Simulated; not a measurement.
Ligand exchange: C3H6FI + SiH3I → C3H6I2 + SiH3F

Gas-phase species: C3H6FI `CC(I)CF`, singlet; SiH3I `[SiH3]I`, singlet; C3H6I2 (1,2-diiodopropane) `CC(I)CI`, singlet; SiH3F `F[SiH3]`, singlet. The partners trade F for I: C–F and Si–I bonds give way to C–I and Si–F.

Shapes, held fixed at every level: PBE0-D4/def2-TZVP. Flexible molecules stand in one conformer, not always the lowest. Programs: an electronic-structure code. Electronic energies: no zero-point or thermal term.

```
               level                    kind  ΔE (kJ/mol)  less CCSD(T)/def2-TZVPP
r2SCAN-D4/def2-TZVPP                meta-GGA        -84.3                    +12.4
 B3LYP-D4/def2-TZVPP           global hybrid        -90.4                     +6.3
  PBE0-D4/def2-TZVPP           global hybrid        -78.1                    +18.6
  wB97X-V/def2-TZVPP  range-separated hybrid        -79.2                    +17.5
   B2PLYP/def2-TZVPP           double hybrid        -93.4                     +3.3
      MP2/def2-TZVPP     perturbation theory       -108.6                    -11.9
     CCSD/def2-TZVPP   coupled cluster or CI        -93.2                     +3.5
  CCSD(T)/def2-TZVPP   coupled cluster or CI        -96.7                      0.0
```

The highest level, CCSD(T)/def2-TZVPP, gives ΔE = -96.7 kJ/mol; the levels span -108.6 to -78.1. The column of differences is taken from that level and isn't an error. No measured value is set beside it here. For atoms past krypton def2 sets carry core potentials with scalar relativity. Outer-core shells of I are correlated, in sets that cover them unevenly.

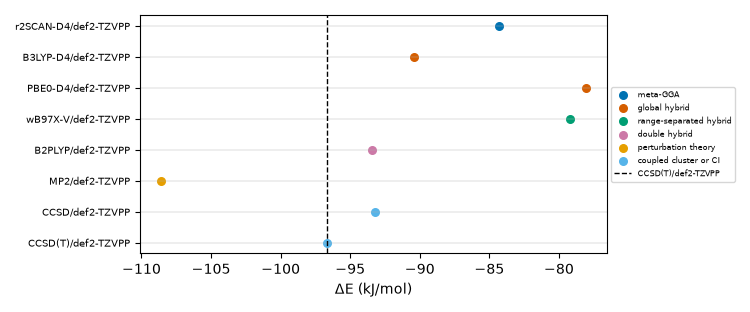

The values of the table, level by level.

Timing: 27 timed runs behind this (inputs of 5 to 11 atoms) needed 0.55 s to 5.7 min of wall time each (median 4.4 s), on 2 to 4 threads of AMD EPYC 7R13 or Arm Neoverse V2 (where recorded), plus one NVIDIA H100 GPU for 7 of the runs. Some hosts and some GPUs were shared, and the program was a development build.
